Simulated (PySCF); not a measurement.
**C₅H₅ClSi (SMILES C#CC1=C[SiH2][C@H]1Cl): density, localisation and related maps**

```xyz
12

C     2.9629   -0.5196    0.1431
C     1.7655   -0.4292    0.0742
C     0.3760   -0.2740    0.0056
C    -0.6124   -1.1931    0.0053
Si   -2.0136    0.0643   -0.0657
C    -0.3376    1.0516   -0.0872
Cl   -0.0095    2.1030    1.3262
H     4.0062   -0.6142    0.2023
H    -0.4857   -2.2629    0.0337
H    -2.7988    0.2781    1.1418
H    -2.7911    0.1578   -1.2988
H    -0.0608    1.6377   -0.9625
```

Geometry: GFN2-xTB.

Level of theory: PBE0/pcSseg-1, SCF density, gas phase, non-relativistic in PySCF.

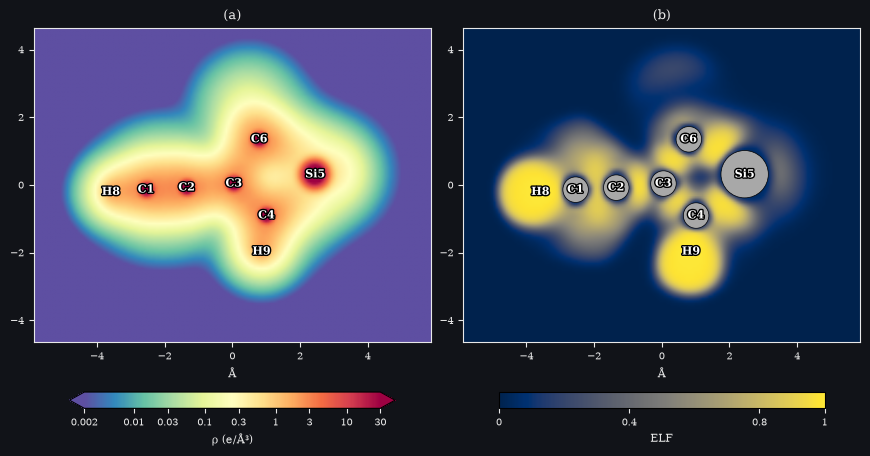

Figure 1. (a) electron density; (b) ELF on the plane of atoms C3, C4 and H9. Grey discs cover the atomic cores in the ELF map.

> Read the bonding off the picture.

- The plane passes through C, Si and H nuclei.
- C–C (1.20 Å): ρ at the midpoint is about 2.7 e/Å³; the ELF peaks at about 0.85 between the atoms (a short, multiple covalent bond).
- C–Si (1.88 Å): ρ is about 0.9 e/Å³ halfway; the ELF peaks at about 0.95 between the atoms; a covalent bond.
- C–H (1.05 Å): ρ is about 2.2 e/Å³ halfway; the ELF climbs to about 1 towards the hydrogen, as it does in any bond to H: an ordinary covalent bond to hydrogen.
- C–C (1.35 Å): the density is about 2.2 e/Å³ at the midpoint; the ELF peaks at about 0.90 between the atoms: localised, covalent bonding.
- C–Si (1.95 Å): ρ at the midpoint is about 0.85 e/Å³; the ELF peaks at about 0.95 between the atoms (a covalent bond).

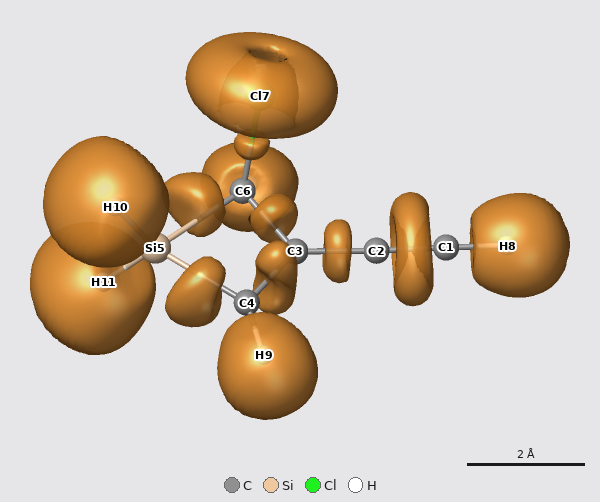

Figure 2. Isosurface of the electron localisation function at 0.8 (orange), seen at a tilt. Core shells and regions of very low density are left out.

> What do the ELF domains correspond to?

The surface consists of four regions between bonded C–C atoms (shared pairs), one region between bonded C–Cl atoms (shared pairs), two regions between bonded C–Si atoms (shared pairs), five regions around hydrogen nuclei and one ring or bowl of non-bonding electrons around Cl.


 C–Cl (1.79 Å): the ELF peaks at about 0.90 between the atoms (localised, covalent bonding).

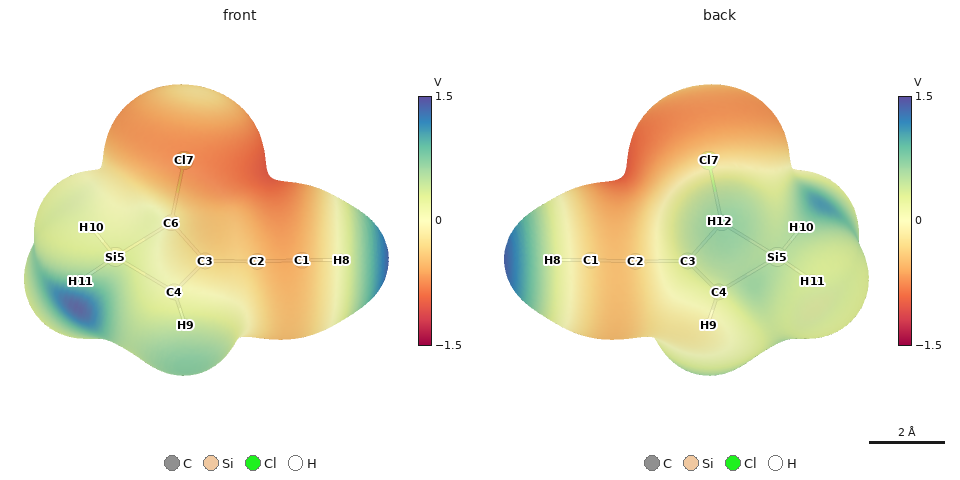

Figure 3. The molecular electrostatic potential painted on the density surface at 0.001 e/bohr³, seen from the front and from behind; the colour scale runs from red (negative) to blue (positive).

> Where is the surface potential most negative and most positive?

The most negative region (about −1.0 V, or −23 kcal/mol for a unit charge) lies over C2 and Cl7, the most positive (about +1.4 V, or +32 kcal/mol for a unit charge) over Si5 and H8.

> What dipole moment does the calculation give?

Its dipole moment is 2.10 D.

The PBE0/pcSseg-1 NMR shielding run behind this (12 atoms in its input) took 22 s on one thread of Arm Neoverse V2, with a peak memory of 0.73 GiB. The host was shared with other jobs, which can slow a run.
